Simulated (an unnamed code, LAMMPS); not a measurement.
# Hybrid functionals on glassy CaAl2Si2O8 (130 atoms), part 2 of 4

Aim: see how levels and forces of glassy CaAl2Si2O8 (130 atoms) change from semilocal to hybrid functionals, and at what cost.

unnamed code; Kohn-Sham DFT, PBE, PAW (set soft_2), plane waves.

The cell: 20 Al, 10 Ca, 80 O and 20 Si. The quench rate of 10 K/ps far exceeds what a furnace or splat quench reaches. The starting topology of bonds comes from the classical model. The Brillouin zone is sampled at Γ only, in a cell whose shortest periodic width is 12 Å.

So far. Step 3 (Plane-wave single point): The r.m.s. force component of 1.2 eV/Å and the pressure of 4.0 GPa set the scale for the differences below.

## 4. Functional HSE06

HSE06 mixes in a quarter of exact exchange at short range, which counters self-interaction, at a higher cost.

This step: Kohn-Sham DFT, HSE06, PAW (set soft_2), plane waves (unnamed code).

Contents of input.yaml:

```yaml
crystal:
  lattice:
    - [11.9487, 0.0, 0.0]
    - [0.0, 11.9487, 0.0]
    - [0.0, 0.0, 11.9487]
  atoms:
    [... the 130 atom lines of step 3 ...]
kpoints:
  mp_grid: { grid: [1, 1, 1] }
hamiltonian:
  xc: hse06
scf:
  occupations: { method: fixed }
output:
  forces: true
  stress: true
  populations: true
  dos:
    method: { smearing: { sigma: 0.08 } }
    de: 0.1
    projected: { site_lists: { Al: [Al], Ca: [Ca], O: [O], Si: [Si] } }
  eigenvalues: true
```

Run with:

```
dft run input.yaml --threads 5 --pin off --max-ram 81920MiB --backend cuda --events-out ev --progress --plain --runs-dir out
```

The program printed:

```text
Warning: output.stress: scf.convergence.dr2_threshold = 1e-7 eV (the SCF's general default) is looser than the 1.6e-9 eV advised for a printed stress (1e-10 eV for each atom of the cell: 130, of which 16 are counted). What an SCF threshold leaves in a stress goes as its square root, and in the free energy as the threshold itself, and one threshold admits the most on a small cell: [...]
Warning: output.stress: scf.exx.energy_threshold = 1e-6 eV is looser than the 1.6e-7 eV advised for a stress under a hybrid functional (1e-8 eV for each atom of the cell: 130, of which 16 are counted). Every SCF of the exchange loop can meet its threshold on dr2 while the loop round them stops early: [...]
[...]
davidson cushion auto → on  (no smearing: the cushion is to keep the highest requested band from converging to the state above it; pin scf.eigensolver.cushion to override)
[...]
GPU FFT provider: cuFFT
GPU libraries: cuBLAS 13.8.2, cuFFT 12.4.0, cuSOLVER 12.3.4
Crystal: 130 atoms, lattice volume = 1705.933 Å³
Basis set: ecut = 420 eV, 33371 PW (Γ), exchange–correlation on 160×160×160 points (8 copies of the dense FFT grid, shifted against one another)
Bands: 490, of which v1, the nominal top of the filled ones, is band 360 counted from 1 (359 counted from 0)
Symmetry: 1 space group operations
[...]
k-points: 1
[...]
GPU buffer pool allocated for 512000 grid points (all kernels)
[...]
SCF iter   1: F=—  HF=-87193.021735 eV  |F-HF|=—  |Δ(HF+E_count)|=         —  Δρ=1.99e-3  dr2=8.52e-2  ethr=1.77e-3  ⟨swp⟩=10.0  Hψ=3668  notcnv=0  reapply=1
[...]
SCF iter   4: F=-87193.042019 eV  HF=-87193.041880 eV  |F-HF|=1.39e-4  |Δ(HF+E_count)|=   4.17e-3  Δρ=2.55e-4  dr2=7.83e-4  ethr=4.02e-7  ⟨swp⟩=4.0  Hψ=1475  notcnv=0
SCF 1 stopped early in 4 iterations: F = -87193.042019 eV  dr2 = 7.83e-4
[...]
GPU FFT provider: cuFFT
GPU libraries: cuBLAS 13.8.2, cuFFT 12.4.0, cuSOLVER 12.3.4
[...]
GPU buffer pool allocated for 512000 grid points (all kernels)
[...]
Exchange kernel: α = 0.2500, screened, ω = 0.2079 Å⁻¹, Wigner–Seitz truncation, v(0) = 977.9106 eV·Å³, q-mesh 1×1×1, nearest image of the exchange supercell L = 11.95 Å, pair-density grid 60×60×60, without the augmentation charges, whose exchange is taken in its separable form (sized by the pseudopotential files, [...]
Frozen-core exchange: fock
SCF iter   1: F=—  HF=-87211.992876 eV  |F-HF|=—  |Δ(HF+E_count)|=         —  Δρ=6.93e-3  dr2=8.64e-1  ethr=1.09e-6  ⟨swp⟩=11.0  Hψ=3476  notcnv=0  reapply=1
[...]
iter 7 solved again at ethr=1.08e-9 eV; its pass at ethr=5.76e-8 eV (dr2=7.81e-6 eV) is discarded
SCF iter   7: F=-87211.911922 eV  HF=-87211.911926 eV  |F-HF|=3.38e-6  |Δ(HF+E_count)|=   1.20e-4  Δρ=2.89e-5  dr2=1.10e-5  ethr=1.08e-9  ⟨swp⟩=4.0  Hψ=2534  notcnv=0
SCF 2 stopped early in 7 iterations: F = -87211.911922 eV  dr2 = 1.10e-5
  Residual-converged pass: ⟨swp⟩=3.0  Hψ=1300  notcnv=0  max |occ|·‖R‖ = 4.0e-6 eV (tolerance 6.7e-6 eV)  dr2=1.11e-5  dr2_onsite=7.47e-7  max |Δocc| = 0.0e0
[...]
hybrid outer 1: dexx = +2.664e-1 eV, tail = 2.34e-4 eV
GPU FFT provider: cuFFT
GPU libraries: cuBLAS 13.8.2, cuFFT 12.4.0, cuSOLVER 12.3.4
GPU buffer pool allocated for 512000 grid points (all kernels)
[...]
Frozen-core exchange: fock
SCF iter   1: F=—  HF=-87211.909051 eV  |F-HF|=—  |Δ(HF+E_count)|=         —  Δρ=2.58e-5  dr2=6.81e-6  ethr=1.62e-7  ⟨swp⟩=7.0  Hψ=1391  notcnv=0
[...]
SCF iter   4: F=-87211.909053 eV  HF=-87211.909053 eV  |F-HF|=1.11e-9  |Δ(HF+E_count)|=   1.41e-9  Δρ=1.22e-6  dr2=9.85e-9  ethr=4.36e-11  ⟨swp⟩=3.0  Hψ=1386  notcnv=0
SCF 3 converged in 4 iterations: F = -87211.909053 eV  dr2 = 9.85e-9
[...]
hybrid outer 2: dexx = +2.335e-6 eV, tail = 4.96e-8 eV, Δε = 2.57e-3 eV (about 3.97e-5 eV left of the loop's levels), ΔF = 2.72e-3 eV/Å (tail 1.78e-4)
the search or the solves at the SCF's close seem to have found levels that the self-consistency loop had missed (the run counts 1). By its estimate they hold under 1e-12 electrons; where the run keeps them, the occupations were computed again with them
hybrid SCF converged: 2 outer / 11 inner (+4 warm-up), last move |dexx| = 2.34e-6 eV, tail = 4.96e-8 eV
Stability not checked: this state was not tested for a lower state beside it, because the functional holds exact exchange (a hybrid, or Hartree-Fock), whose exchange loop this test does not read (fock_operator; see scf.lower_state_search)
Free energy (F): -87211.909053 eV
Frozen-core exchange: fock
[...]
Internal energy: -87211.909053 eV  (E = F + TS)
E sigma→0 (E₀):  -87211.909053 eV
Fermi energy:    3.359938 eV
[...]
Σ components = -87211.909053   (vs F -87211.909053, Δ=-1.46e-11)
--- Forces (eV/Å), atoms counted from 1 ---
  atom   1  Al    -1.49214084     0.17537520     0.40888800
  atom   2  Al     0.01685144     0.67454162     0.00286024
  atom   3  Al     2.71735930    -2.58411413    -3.44580843
  atom   4  Al    -0.82997324    -0.16518870     0.27619643
[...]
atom 130  Si    -0.25029021    -1.13268326    -1.61874986
  max |Σ_I F_I| component: 3.37e-4 eV/Å
--- Stress (GPa, compression-positive) ---
       -0.554319       0.359973       0.216320
        0.359982      -0.830361       0.204281
        0.216320       0.204275      -0.013502
  P = ⅓ Tr σ = -0.4661 GPa (-4.661 kbar)
--- Band table (eV) ---
[...]
--- Löwdin populations: 130 sites ---
  site symbol       q [e]
     0     Al      1.5976
     1     Al      1.6009
     2     Al      1.6540
[...]
129     Si      2.1818
  spilling = 0.011808 (of n_electrons = 720.000000)
```

Elapsed: 53 s, on 1 × NVIDIA H100 80GB HBM3 with 5 threads of AMD EPYC 7R13 (Zen 3), shared host; peak memory 5.4 GiB.

That memory is the host's; the program planned up to 5.8 GiB on the GPU.

The program notes that the exchange threshold is loose for the stress and the SCF threshold is loose for the stress.

Forces differ from the reference by 158 meV/Å r.m.s., 13 % of their size; the pressure by -4.5 GPa and the gap by +1.6 eV.

The run gave:

- free energy: -87211.9091 eV
- free energy per atom: -670.8608 eV/atom
- SCF cycles: 15
- pressure: -0.4661 GPa
- r.m.s. force component: 1.158 eV/Å
- longest force: 5.093 eV/Å
- Fermi energy: 3.36 eV
- gap (highest filled to lowest empty level): 4.921 eV
- spilling of the projection: 0.01181

Length of the force by element and coordination:

| element | coordination | atoms | mean length of the force (eV/Å) | spread | least | most |
| --- | --- | --- | --- | --- | --- | --- |
| Al | all | 20 | 1.70 | 0.927 | 0.675 | 5.09 |
| Al | 4 | 17 | 1.72 | 1.00 | 0.675 | 5.09 |
| Al | 5 | 3 | 1.59 | 0.028 | 1.56 | 1.62 |
| Ca | all | 10 | 0.962 | 0.401 | 0.591 | 1.96 |
| Ca | 4 | 3 | 0.710 | 0.0992 | 0.591 | 0.834 |
| Ca | 5 | 7 | 1.07 | 0.431 | 0.662 | 1.96 |
| O | all | 80 | 1.58 | 0.983 | 0.170 | 5.08 |
| O | 2 | 34 | 1.43 | 0.841 | 0.363 | 3.83 |
| O | 3 | 42 | 1.68 | 1.10 | 0.170 | 5.08 |
| O | 4 | 4 | 1.85 | 0.400 | 1.16 | 2.13 |
| Si | all | 20 | 2.62 | 1.03 | 0.322 | 4.39 |

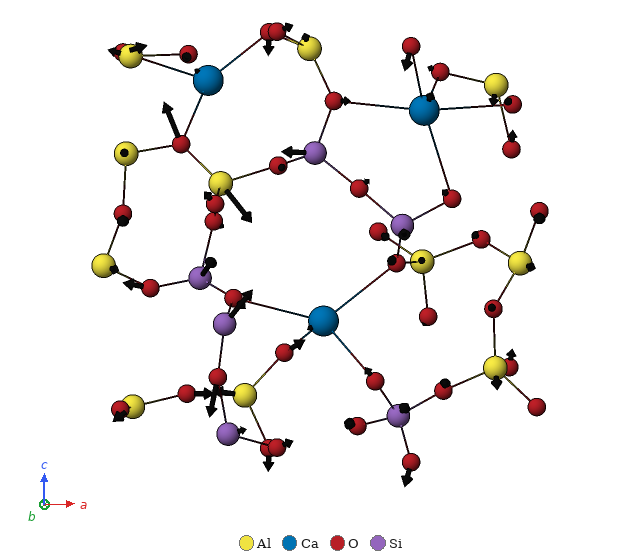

Forces as arrows; the longest in the cell is 5.09 eV/Å. Drawn is a slice 4 Å thick, seen along the normal of the ac plane. Bonds to atoms that aren't drawn are left out.

Löwdin charges by element and coordination (they lack the spilled electrons, 0.065 e an atom on average):

| element | coordination | atoms | mean charge (e) | spread | least | most |
| --- | --- | --- | --- | --- | --- | --- |
| Al | all | 20 | 1.37 | 0.042 | 1.23 | 1.44 |
| Al | 4 | 17 | 1.37 | 0.0442 | 1.23 | 1.44 |
| Al | 5 | 3 | 1.38 | 0.0248 | 1.34 | 1.40 |
| Ca | all | 10 | 1.81 | 0.0123 | 1.79 | 1.83 |
| Ca | 4 | 3 | 1.81 | 0.0134 | 1.80 | 1.83 |
| Ca | 5 | 7 | 1.81 | 0.0115 | 1.79 | 1.82 |
| O | all | 80 | -0.907 | 0.0728 | -1.15 | -0.802 |
| O | 2 | 34 | -0.871 | 0.0478 | -1.04 | -0.802 |
| O | 3 | 42 | -0.927 | 0.0648 | -1.07 | -0.806 |
| O | 4 | 4 | -1.01 | 0.131 | -1.15 | -0.838 |
| Si | all | 20 | 1.78 | 0.0431 | 1.66 | 1.83 |

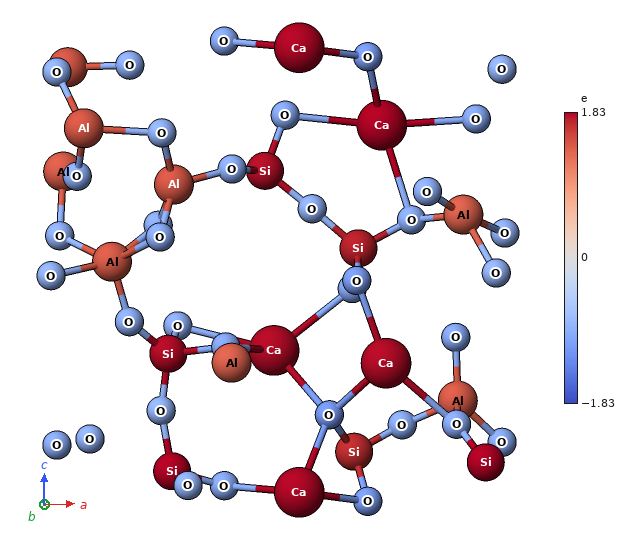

Atoms coloured by Löwdin charge. Drawn is a slice 4 Å thick, seen along the normal of the ac plane. Bonds to atoms that aren't drawn are left out.

Density of states as counts of states in windows of 1 eV (from the Fermi level), total and the larger projections:

| from (eV) | to (eV) | total | O p |
| --- | --- | --- | --- |
| -18 | -17 | 12.4 | 0.1 |
| -17 | -16 | 0.1 | 0.0 |
| -16 | -11 | 0.0 | 0.0 |
| -11 | -10 | 3.7 | 2.5 |
| -10 | -9 | 10.3 | 7.2 |
| -9 | -8 | 9.0 | 6.4 |
| -8 | -7 | 21.4 | 15.8 |
| -7 | -6 | 36.8 | 28.4 |
| -6 | -5 | 44.6 | 35.5 |
| -5 | -4 | 64.0 | 53.5 |
| -4 | -3 | 81.0 | 72.5 |
| -3 | -2 | 86.2 | 80.4 |
| -2 | -1 | 86.6 | 82.6 |
| -1 | 0 | 34.8 | 33.4 |
| 0 | 1 | 1.7 | 1.6 |
| 1 | 4 | 0.0 | 0.0 |
| 4 | 5 | 1.6 | 0.0 |

The curve was stored every 0.10 eV, coarse against its broadening of 0.08 eV, so these counts are rough.

With fixed occupations the program's Fermi level is the highest filled level; weight inside the gap is the broadening of levels at its edges.

Between -26 and -18 eV lie 208 more states.

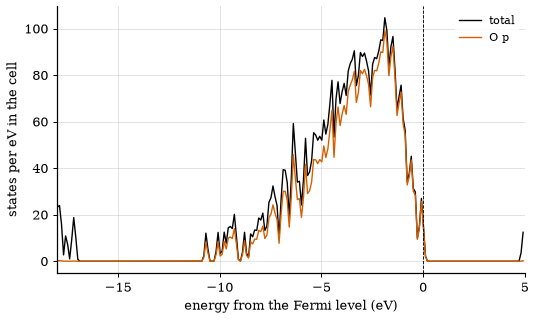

Total and projected density of states, with the broadening of the input.

The levels nearest the highest filled one (over half full), pooled over k-points and spins:

| level less the highest filled one (eV) | occupation |
| --- | --- |
| -0.469 | 2 |
| -0.385 | 2 |
| -0.362 | 2 |
| -0.131 | 2 |
| -0.0957 | 2 |
| 0 | 2 |
| 4.92 | 0 |
| 5.73 | 0 |
| 6.01 | 0 |
| 6.22 | 0 |
| 6.29 | 0 |
| 6.46 | 0 |

## 5. Functional r2SCAN (500 eV)

The meta-GGA r2SCAN uses the kinetic energy density as well as the density and its gradient. Besides, the cutoff goes from 420 to 500 eV.

This step: Kohn-Sham DFT, r2SCAN, PAW (set soft_2), plane waves (unnamed code).

input.yaml: that of step 4 with these lines changed.

```diff
@@ -10,3 +10,3 @@
 hamiltonian:
-  xc: hse06
+  xc: r2scan
 scf:
```

The program printed:

```text
[...]
GPU FFT provider: cuFFT
GPU libraries: cuBLAS 13.8.2, cuFFT 12.4.0, cuSOLVER 12.3.4
Crystal: 130 atoms, lattice volume = 1705.933 Å³
Basis set: ecut = 500 eV, 43387 PW (Γ), exchange–correlation on 360×360×360 points (64 copies of the dense FFT grid, shifted against one another)
Bands: 490, of which v1, the nominal top of the filled ones, is band 360 counted from 1 (359 counted from 0)
Symmetry: 1 space group operations
[...]
k-points: 1
[...]
GPU buffer pool allocated for 729000 grid points (all kernels)
[...]
SCF iter   1: F=—  HF=-87476.050755 eV  |F-HF|=—  |Δ(HF+E_count)|=         —  Δρ=7.75e-3  dr2=1.12e0  dr2_τ=9.21e0  ethr=1.77e-3  ⟨swp⟩=6.0  Hψ=1870  notcnv=0  defer=128
[...]
SCF iter   8: F=—  HF=-87479.889680 eV  |F-HF|=—  |Δ(HF+E_count)|=   1.63e-6  Δρ=6.07e-6  dr2=7.25e-7  dr2_τ=5.90e-8  ethr=5.88e-10  ⟨swp⟩=2.0  Hψ=713  notcnv=0  defer=128
SCF iter   9: F=-87479.889680 eV  HF=-87479.889680 eV  |F-HF|=1.65e-8  |Δ(HF+E_count)|=   1.64e-7  Δρ=2.54e-6  dr2=9.63e-8  dr2_τ=1.29e-8  ethr=1.39e-11  ⟨swp⟩=20.0  Hψ=3999  notcnv=0
SCF 1 converged in 9 iterations: F = -87479.889680 eV  dr2 = 9.63e-8
[...]
SCF converged after 9 iterations
Free energy (F): -87479.889680 eV
[...]
Internal energy: -87479.889680 eV  (E = F + TS)
E sigma→0 (E₀):  -87479.889680 eV
Fermi energy:    4.187825 eV
[...]
Σ components = -87479.889680   (vs F -87479.889680, Δ=0.00e0)
--- Forces (eV/Å), atoms counted from 1 ---
  atom   1  Al    -1.53488803     0.14592999     0.40743401
  atom   2  Al     0.01530748     0.64252917     0.00418947
  atom   3  Al     2.76009596    -2.54467657    -3.46088191
  atom   4  Al    -0.75806631    -0.16661721     0.26700384
[...]
atom 130  Si    -0.25614601    -1.14392175    -1.60136663
  max |Σ_I F_I| component: 4.47e-4 eV/Å
--- Stress (GPa, compression-positive) ---
       -0.543659       0.394060       0.228670
        0.394053      -0.893655       0.193708
        0.228703       0.193682      -0.098212
  P = ⅓ Tr σ = -0.5118 GPa (-5.118 kbar)
--- Band table (eV) ---
[...]
--- Löwdin populations: 130 sites ---
  site symbol       q [e]
     0     Al      1.5969
     1     Al      1.6044
     2     Al      1.6570
[...]
129     Si      2.1767
  spilling = 0.011897 (of n_electrons = 720.000000)
```

Wall time 3.6 s (1 × NVIDIA H100 80GB HBM3 with 5 threads); peak memory 1.5 GiB.

That memory is the host's; the program planned up to 5.9 GiB on the GPU.

Forces differ from the reference by 127 meV/Å r.m.s., 11 % of their size; the pressure by -4.5 GPa and the gap by +0.54 eV.

## 6. Functional LDA

LDA has no gradient correction and tends to overbind.

This step: Kohn-Sham DFT, LDA, PAW (set soft_2), plane waves (unnamed code).

input.yaml: that of step 5 with these lines changed.

```diff
@@ -10,3 +10,3 @@
 hamiltonian:
-  xc: r2scan
+  xc: lda
 scf:
```

The program printed:

```text
[...]
GPU FFT provider: cuFFT
GPU libraries: cuBLAS 13.8.2, cuFFT 12.4.0, cuSOLVER 12.3.4
Crystal: 130 atoms, lattice volume = 1705.933 Å³
Basis set: ecut = 420 eV, 33371 PW (Γ)
Bands: 490, of which v1, the nominal top of the filled ones, is band 360 counted from 1 (359 counted from 0)
Symmetry: 1 space group operations
[...]
k-points: 1
[...]
GPU buffer pool allocated for 512000 grid points (all kernels)
[...]
SCF iter   1: F=—  HF=-84749.788039 eV  |F-HF|=—  |Δ(HF+E_count)|=         —  Δρ=1.39e-2  dr2=3.10e0  ethr=1.77e-3  ⟨swp⟩=7.0  Hψ=2100  notcnv=0  defer=128
[...]
SCF iter   9: F=—  HF=-84748.903750 eV  |F-HF|=—  |Δ(HF+E_count)|=   3.53e-7  Δρ=5.25e-6  dr2=4.50e-7  ethr=2.12e-10  ⟨swp⟩=2.0  Hψ=689  notcnv=0  defer=127
SCF iter  10: F=-84748.903750 eV  HF=-84748.903750 eV  |F-HF|=8.89e-9  |Δ(HF+E_count)|=   2.31e-8  Δρ=1.14e-6  dr2=3.65e-8  ethr=1.39e-11  ⟨swp⟩=18.0  Hψ=3770  notcnv=0
SCF 1 converged in 10 iterations: F = -84748.903750 eV  dr2 = 3.65e-8
[...]
SCF converged after 10 iterations
Free energy (F): -84748.903750 eV
[...]
Internal energy: -84748.903750 eV  (E = F + TS)
E sigma→0 (E₀):  -84748.903750 eV
Fermi energy:    4.175353 eV
[...]
Σ components = -84748.903750   (vs F -84748.903750, Δ=0.00e0)
--- Forces (eV/Å), atoms counted from 1 ---
  atom   1  Al    -1.39714138     0.12158180     0.39227131
  atom   2  Al     0.00919667     0.64011139    -0.01222076
  atom   3  Al     2.67106599    -2.41906351    -3.29013707
  atom   4  Al    -0.72210091    -0.16834729     0.23612871
[...]
atom 130  Si    -0.22895063    -1.14105095    -1.56148999
  max |Σ_I F_I| component: 4.81e-4 eV/Å
--- Stress (GPa, compression-positive) ---
       -3.429791       0.322292       0.215716
        0.322292      -3.737876       0.199161
        0.215716       0.199161      -2.847353
  P = ⅓ Tr σ = -3.3383 GPa (-33.383 kbar)
--- Band table (eV) ---
[...]
--- Löwdin populations: 130 sites ---
  site symbol       q [e]
     0     Al      1.7000
     1     Al      1.7072
     2     Al      1.7558
[...]
129     Si      2.2857
  spilling = 0.012378 (of n_electrons = 720.000000)
```

The job ended after 2.2 s (1 × NVIDIA H100 80GB HBM3 with 5 threads; peak memory 1.2 GiB).

That memory is the host's; the program planned up to 5 GiB on the GPU.

Forces differ from the reference by 143 meV/Å r.m.s., 12 % of their size; the pressure by -7.4 GPa and the gap by -0.18 eV.

## 7. Functional PBE0

PBE0 mixes in a quarter of exact exchange at all ranges.

This step: Kohn-Sham DFT, PBE0, PAW (set soft_2), plane waves (unnamed code).

input.yaml: that of step 6 with these lines changed.

```diff
@@ -10,3 +10,3 @@
 hamiltonian:
-  xc: lda
+  xc: pbe0
 scf:
```

The program printed:

```text
[...]
GPU FFT provider: cuFFT
GPU libraries: cuBLAS 13.8.2, cuFFT 12.4.0, cuSOLVER 12.3.4
Crystal: 130 atoms, lattice volume = 1705.933 Å³
Basis set: ecut = 420 eV, 33371 PW (Γ), exchange–correlation on 160×160×160 points (8 copies of the dense FFT grid, shifted against one another)
Bands: 490, of which v1, the nominal top of the filled ones, is band 360 counted from 1 (359 counted from 0)
Symmetry: 1 space group operations
[...]
k-points: 1
[...]
GPU buffer pool allocated for 512000 grid points (all kernels)
[...]
SCF iter   1: F=—  HF=-87193.079041 eV  |F-HF|=—  |Δ(HF+E_count)|=         —  Δρ=1.99e-3  dr2=8.53e-2  ethr=1.77e-3  ⟨swp⟩=10.0  Hψ=3668  notcnv=0  reapply=1
[...]
SCF iter   4: F=-87193.099330 eV  HF=-87193.099191 eV  |F-HF|=1.39e-4  |Δ(HF+E_count)|=   4.18e-3  Δρ=2.55e-4  dr2=7.84e-4  ethr=4.03e-7  ⟨swp⟩=4.0  Hψ=1475  notcnv=0
SCF 1 stopped early in 4 iterations: F = -87193.099330 eV  dr2 = 7.84e-4
[...]
GPU FFT provider: cuFFT
GPU libraries: cuBLAS 13.8.2, cuFFT 12.4.0, cuSOLVER 12.3.4
[...]
GPU buffer pool allocated for 512000 grid points (all kernels)
[...]
Exchange kernel: α = 0.2500, full range, Wigner–Seitz truncation, v(0) = 4893.1011 eV·Å³, q-mesh 1×1×1, nearest image of the exchange supercell L = 11.95 Å, pair-density grid 60×60×60, without the augmentation charges, whose exchange is taken in its separable form (sized by the pseudopotential files, [...]
Frozen-core exchange: fock
SCF iter   1: F=—  HF=-87228.290825 eV  |F-HF|=—  |Δ(HF+E_count)|=         —  Δρ=6.58e-3  dr2=7.87e-1  ethr=1.09e-6  ⟨swp⟩=10.0  Hψ=3556  notcnv=0  reapply=1
[...]
SCF iter   6: F=—  HF=-87228.321498 eV  |F-HF|=—  |Δ(HF+E_count)|=   7.18e-4  Δρ=1.17e-4  dr2=2.10e-4  ethr=2.77e-8  ⟨swp⟩=3.0  Hψ=2496  notcnv=0
SCF iter   7: F=-87228.321432 eV  HF=-87228.321439 eV  |F-HF|=6.14e-6  |Δ(HF+E_count)|=   5.92e-5  Δρ=3.32e-5  dr2=2.20e-5  ethr=2.77e-8  ⟨swp⟩=4.0  Hψ=1299  notcnv=0
SCF 2 stopped early in 7 iterations: F = -87228.321432 eV  dr2 = 2.20e-5
[...]
hybrid outer 1: dexx = +3.551e-1 eV, tail = 2.85e-4 eV
GPU FFT provider: cuFFT
GPU libraries: cuBLAS 13.8.2, cuFFT 12.4.0, cuSOLVER 12.3.4
GPU buffer pool allocated for 512000 grid points (all kernels)
[...]
Frozen-core exchange: fock
SCF iter   1: F=—  HF=-87228.319054 eV  |F-HF|=—  |Δ(HF+E_count)|=         —  Δρ=3.26e-5  dr2=1.34e-5  ethr=1.98e-7  ⟨swp⟩=7.0  Hψ=1343  notcnv=0
[...]
SCF iter   5: F=—  HF=-87228.319057 eV  |F-HF|=—  |Δ(HF+E_count)|=   1.12e-7  Δρ=1.33e-6  dr2=2.12e-8  ethr=8.27e-12 (applied; sched 3.09e-12)  ⟨swp⟩=12.0  Hψ=1762  notcnv=0
SCF iter   6: F=-87228.319057 eV  HF=-87228.319057 eV  |F-HF|=8.44e-10  |Δ(HF+E_count)|=   5.18e-9  Δρ=3.00e-7  dr2=1.31e-9  ethr=9.70e-12 (applied; sched 2.83e-12)  ⟨swp⟩=3.0  Hψ=1095  notcnv=0
SCF 3 converged in 6 iterations: F = -87228.319057 eV  dr2 = 1.31e-9
[...]
Free energy (F): -87228.319057 eV
Frozen-core exchange: fock
[...]
Internal energy: -87228.319057 eV  (E = F + TS)
E sigma→0 (E₀):  -87228.319057 eV
Fermi energy:    2.951516 eV
[...]
Σ components = -87228.319057   (vs F -87228.319057, Δ=1.46e-11)
--- Forces (eV/Å), atoms counted from 1 ---
  atom   1  Al    -1.49094285     0.16821933     0.40610325
  atom   2  Al     0.01626755     0.67394790     0.00143775
  atom   3  Al     2.71208429    -2.57899764    -3.43977168
  atom   4  Al    -0.83095775    -0.16349816     0.27550647
[...]
atom 130  Si    -0.25192865    -1.13065696    -1.61570673
  max |Σ_I F_I| component: 1.38e-4 eV/Å
--- Stress (GPa, compression-positive) ---
       -0.652143       0.358837       0.217800
        0.358853      -0.929581       0.203647
        0.217802       0.203637      -0.116074
  P = ⅓ Tr σ = -0.5659 GPa (-5.659 kbar)
--- Band table (eV) ---
[...]
--- Löwdin populations: 130 sites ---
  site symbol       q [e]
     0     Al      1.5980
     1     Al      1.6017
     2     Al      1.6547
[...]
129     Si      2.1818
  spilling = 0.011793 (of n_electrons = 720.000000)
```

Wall time 53 s (1 × NVIDIA H100 80GB HBM3 with 5 threads); peak memory 5.4 GiB.

That memory is the host's; the program planned up to 5.8 GiB on the GPU.

Forces differ from the reference by 160 meV/Å r.m.s., 13 % of their size; the pressure by -4.6 GPa and the gap by +2.4 eV.

(Part 2 of 4 ends here.)

[Logs are printed without paths, hosts, clocks, repeated set-up lines and the standing remarks that a program may print on its own settings, such as how far it seeks lower states.]

[Hosts, paths, dates, database ids (printed as entryN), source tags and the programs' standing remarks are cut or masked in the printed files.]
